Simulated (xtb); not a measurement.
# C2H7GePSi (SMILES [SiH3]C#[C][GeH2][PH2]): a chain of runs, part 2 of 2

xtb 6.7.1 later snapshot. Earlier steps stand in the parts before.

### 3 The harmonic vibrations at GFN2-xTB (run 2)

xcontrol

```
$chrg 0
$spin 0
$end
```

coord

```
$coord
     -1.647708899845     -4.192187332131      3.314825286990  si
     -0.326865927777     -1.372829337757      1.719367314491  c
      0.560776227483      0.485772997596      0.719286454816  c
      1.849626136261      3.346100254352     -1.047569677186  ge
      0.574438947364      3.517706283730     -5.195178370037  p
     -3.382345201423     -3.328601390438      5.290647333854  h
      0.451776824614     -5.637034132497      4.392762862999  h
     -2.994573400649     -5.687074080278      1.410945113691  h
      1.016597066004      5.658520318534      0.394933862786  h
      4.689733323484      3.243847173749     -0.834597542941  h
     -1.919281441215      2.983291735685     -4.572797070892  h
      1.127826345699      0.982468612193     -5.592587774046  h
$end
```

The run is started by

```
$ xtb coord --gfn2 --hess --input xcontrol --parallel 1 > coord.out 2> xtb.err
```

The program printed (excerpt; [...] marks lines left out):

```text
* xtb version 6.7.1
[...]
          :  # basis functions                  45          :
[...]
          :  # electrons                        28          :
[...]
          :  Hamiltonian                  GFN2-xTB          :
[...]
          :  net charge                          0          :
          :  unpaired electrons                  0          :
[...]
   *** convergence criteria satisfied after 13 iterations ***
[...]
         ::                     SUMMARY                     ::
         :::::::::::::::::::::::::::::::::::::::::::::::::::::
         :: total energy             -13.948949145971 Eh    ::
         :: gradient norm              0.000060277642 Eh/a0 ::
         :: HOMO-LUMO gap              4.342422197392 eV    ::
         ::.................................................::
         :: SCC energy               -14.143044785206 Eh    ::
         :: -> isotropic ES            0.009752901680 Eh    ::
         :: -> anisotropic ES          0.001865472569 Eh    ::
         :: -> anisotropic XC          0.010613190467 Eh    ::
         :: -> dispersion             -0.008507707656 Eh    ::
         :: repulsion energy           0.194095639235 Eh    ::
         :: add. restraining           0.000000000000 Eh    ::
         :: total charge               0.000000000000 e     ::
         :::::::::::::::::::::::::::::::::::::::::::::::::::::
[...]
        14        2.0000           -0.3915711             -10.6552 (HOMO)
        15                         -0.2319899              -6.3128 (LUMO)
[...]
molecular dipole:
                 x           y           z       tot (Debye)
 q only:       -0.174      -0.290       0.049
   full:       -0.293      -0.502       0.110       1.502
molecular quadrupole (traceless):
[...]
          | TOTAL ENERGY              -13.948949146294 Eh   |
          | TOTAL ENTHALPY            -13.873540829072 Eh   |
          | TOTAL FREE ENERGY         -13.921225417074 Eh   |
          | GRADIENT NORM               0.000059780063 Eh/α |
[...]
```

Standard error:

```text
normal termination of xtb
```

It also wrote vibspectrum:

```text
$vibrational spectrum
#  mode     symmetry     wave number   IR intensity    selection rules
#                         cm**(-1)      (km*mol⁻¹)        IR
     1                      -0.00         0.00000          -
     2                      -0.00         0.00000          -
     3                      -0.00         0.00000          -
     4                       0.00         0.00000          -
     5                       0.00         0.00000          -
     6                       0.00         0.00000          -
     7        a             -7.91         0.01198         YES
     8        a             49.06         0.19303         YES
     9        a             85.93         7.53524         YES
    10        a            114.00         7.44355         YES
    11        a            148.12         8.53480         YES
    12        a            245.28         0.53993         YES
    13        a            281.09         9.64892         YES
    14        a            322.57         2.06644         YES
    15        a            350.74        46.47446         YES
    16        a            375.97         8.60164         YES
    17        a            533.22        75.04327         YES
    18        a            535.37        63.75998         YES
    19        a            602.73        39.05610         YES
    20        a            614.68       405.37376         YES
    21        a            738.01         1.98445         YES
    22        a            743.21       409.77217         YES
    23        a            770.55        79.90889         YES
    24        a            781.43       151.73223         YES
    25        a            783.64       170.71323         YES
    26        a            804.29       487.06824         YES
    27        a            833.64       188.06988         YES
    28        a           1123.01         8.97346         YES
    29        a           1904.86       272.28373         YES
    30        a           1962.12       439.10652         YES
    31        a           2216.49        28.82563         YES
    32        a           2242.81       360.87215         YES
    33        a           2253.84       402.10018         YES
    34        a           2257.99       216.05362         YES
    35        a           2263.09       102.54697         YES
    36        a           2320.96       154.71009         YES
$end
```

It took 0.76 s on 1 thread of Arm Neoverse N1, shared host.

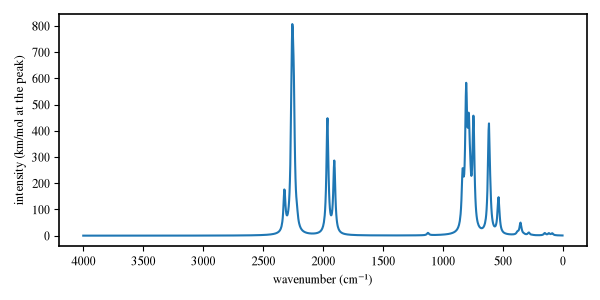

Harmonic infrared spectrum, unscaled, lines broadened by 10 cm⁻¹.

### 4 The harmonic vibrations at GFN2-xTB (intensities PTB) (run 3)

xcontrol is that of step 3.

struc.tmol

```
$coord
     -1.647708899845     -4.192187332131      3.314825286990  si
     -0.326865927777     -1.372829337757      1.719367314491  c
      0.560776227483      0.485772997596      0.719286454816  c
      1.849626136261      3.346100254352     -1.047569677186  ge
      0.574438947364      3.517706283730     -5.195178370037  p
     -3.382345201423     -3.328601390438      5.290647333854  h
      0.451776824614     -5.637034132497      4.392762862999  h
     -2.994573400649     -5.687074080278      1.410945113691  h
      1.016597066004      5.658520318534      0.394933862786  h
      4.689733323484      3.243847173749     -0.834597542941  h
     -1.919281441215      2.983291735685     -4.572797070892  h
      1.127826345699      0.982468612193     -5.592587774046  h
$end
```

The run is started by

```
$ xtb --ptb --hess --raman -I xcontrol -- struc.tmol > run.log
```

The program printed (excerpt; [...] marks lines left out):

```text
* xtb version 6.7.1
[...]
          :  # basis functions                  45          :
[...]
          :  # electrons                        28          :
[...]
          :  Hamiltonian                  GFN2-xTB          :
[...]
          :  net charge                          0          :
          :  unpaired electrons                  0          :
[...]
   *** convergence criteria satisfied after 13 iterations ***
[...]
         ::                     SUMMARY                     ::
         :::::::::::::::::::::::::::::::::::::::::::::::::::::
         :: total energy             -13.948949145971 Eh    ::
         :: gradient norm              0.000060277642 Eh/a0 ::
         :: HOMO-LUMO gap              4.342422197392 eV    ::
         ::.................................................::
         :: SCC energy               -14.143044785206 Eh    ::
         :: -> isotropic ES            0.009752901680 Eh    ::
         :: -> anisotropic ES          0.001865472569 Eh    ::
         :: -> anisotropic XC          0.010613190467 Eh    ::
         :: -> dispersion             -0.008507707656 Eh    ::
         :: repulsion energy           0.194095639235 Eh    ::
         :: add. restraining           0.000000000000 Eh    ::
         :: total charge               0.000000000000 e     ::
         :::::::::::::::::::::::::::::::::::::::::::::::::::::
[...]
        14        2.0000           -0.3915711             -10.6552 (HOMO)
        15                         -0.2319899              -6.3128 (LUMO)
[...]
molecular dipole:
                 x           y           z       tot (Debye)
 q only:       -0.174      -0.290       0.049
   full:       -0.293      -0.502       0.110       1.502
molecular quadrupole (traceless):
[...]
          | TOTAL ENERGY              -13.948949146294 Eh   |
          | TOTAL ENTHALPY            -13.873540829072 Eh   |
          | TOTAL FREE ENERGY         -13.921225417074 Eh   |
          | GRADIENT NORM               0.000059780063 Eh/α |
[...]
```

Standard error:

```text
normal termination of xtb
```

Run time: 5.5 s. Hardware: 1 thread of Arm Neoverse N1, shared host.

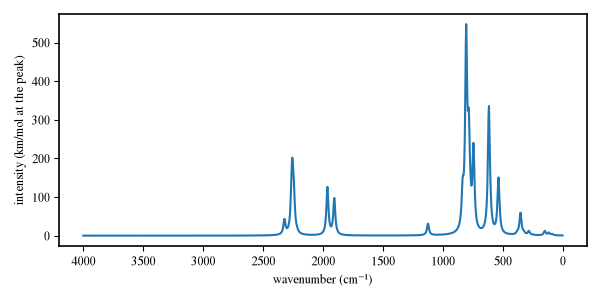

Harmonic infrared spectrum, unscaled, lines broadened by 10 cm⁻¹.

### 5 Results

The summary covers parts 1 to 2.

| quantity | value |
| --- | --- |
| run 1, GFN2-xTB: total energy at the end | -13.94895 Eh |
| run 1, GFN2-xTB: dipole moment | 1.50 D |
| run 1, GFN2-xTB: HOMO energy | -10.66 eV |
| run 1, GFN2-xTB: LUMO energy | -6.31 eV |
| run 1, GFN2-xTB: HOMO–LUMO gap | 4.34 eV |
| run 1, GFN2-xTB: dispersion energy | -22.34 kJ/mol |
| run 1, GFN2-xTB: mean polarisability (D4 model) | 106.2 bohr³ |
| run 2, GFN2-xTB: lowest harmonic wavenumber | 8i cm⁻¹ (imaginary) |
| run 2, GFN2-xTB: highest harmonic wavenumber | 2321 cm⁻¹ |

What this shows: The optimisation (run 1, GFN2-xTB) took 12 steps and changed the energy by -0.000 eV. 1 mode is imaginary (lowest 8i cm⁻¹); so small a value may be numerical noise or a very soft motion.
